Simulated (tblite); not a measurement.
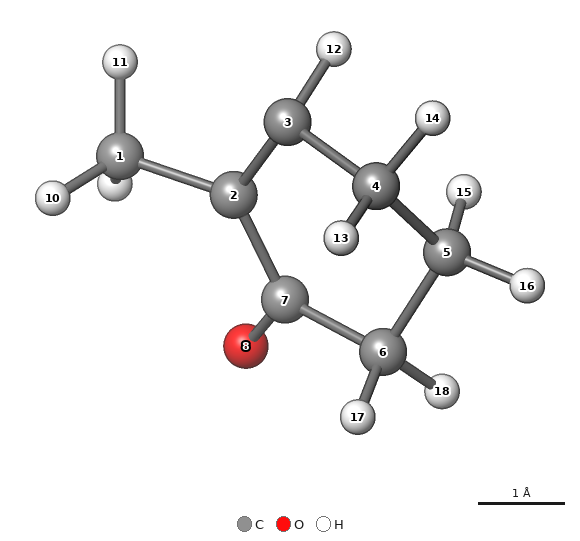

C7H10O (charge +1, multiplicity 2), before the relaxation. Style: ball-and-stick. Shown at a tilt.

Computed with tblite, GFN2-xTB geometry optimisation, gas phase.

```xyz
18

C     2.5284   -0.0700   -0.1769
C     1.0116    0.0063   -0.2447
C     0.3899    1.3432   -0.2426
C    -1.0367    1.3249   -0.7778
C    -1.7002    0.1372   -0.0982
C    -1.2067   -1.1876   -0.6263
C     0.2457   -1.2249   -0.2824
O     0.8228   -2.3367   -0.0151
H     2.8230   -0.9932    0.3922
H     2.8936   -0.1401   -1.2072
H     2.8404    0.8590    0.3351
H     0.3305    1.7367    0.8093
H    -1.1115    1.3089   -1.8439
H    -1.5096    2.2401   -0.3525
H    -1.3907    0.1907    0.9613
H    -2.8019    0.1533   -0.2032
H    -1.4090   -1.3599   -1.6786
H    -1.7283   -1.9814   -0.0247
```

Where does the relaxation end?

The atom that moves furthest after the best rigid fit is H12 (1.10 Å). Largest moves by element: H 1.10 Å, O 0.52 Å, C 0.36 Å. Among the contacts that change: C2–C3 1.474 → 1.345 Å, C7–O8 1.281 → 1.185 Å, C2–C7 1.450 → 1.499 Å, C1–C2 1.520 → 1.480 Å. Among the angles between lasting bonds that change: C2–C3–C4 112.5° → 125.3°, C4–C3–H12 106.5° → 116.1°, C1–C2–C3 117.8° → 127.1°. Over 99 geometry steps the energy falls by 1.961 eV. The run took 0.94 s on 1 thread of Arm Neoverse N1 (shared host).

Step by step:

```csv
step,"E − E(0), eV"
0,0.0000
1,-0.7209
2,-1.0320
3,-1.1923
4,-1.3732
5,-1.4270
6,-1.4813
7,-1.5345
8,-1.6086
9,-1.6635
10,-1.7131
15,-1.8358
19,-1.8653
24,-1.8878
29,-1.9035
33,-1.9114
38,-1.9168
43,-1.9204
47,-1.9254
52,-1.9355
57,-1.9432
62,-1.9471
66,-1.9503
71,-1.9539
76,-1.9565
80,-1.9584
85,-1.9601
90,-1.9610
94,-1.9612
99,-1.9614
```

The structure at the end:

```xyz
18

C     2.4769   -0.1196   -0.2177
C     1.0085    0.0531   -0.1616
C     0.3261    1.2104   -0.2148
C    -1.1326    1.3342   -0.4299
C    -1.8356    0.0191   -0.0922
C    -1.1031   -1.1609   -0.6963
C     0.2763   -1.2484   -0.0361
O     0.7128   -2.2195    0.4833
H     2.7857   -0.8179    0.5642
H     2.7916   -0.5680   -1.1637
H     2.9835    0.8393   -0.1296
H     0.8670    2.1388   -0.0683
H    -1.2948    1.5863   -1.4853
H    -1.5321    2.1666    0.1525
H    -1.9090   -0.0996    0.9910
H    -2.8506    0.0417   -0.4994
H    -0.9748   -1.0383   -1.7748
H    -1.6046   -2.1108   -0.4975
```

After the run, drawn alike:

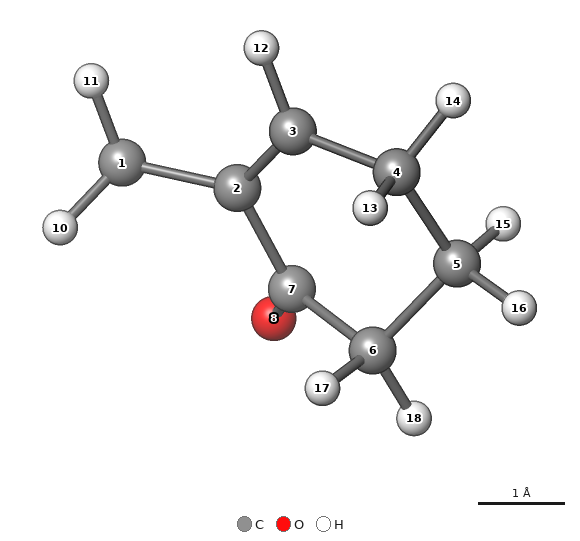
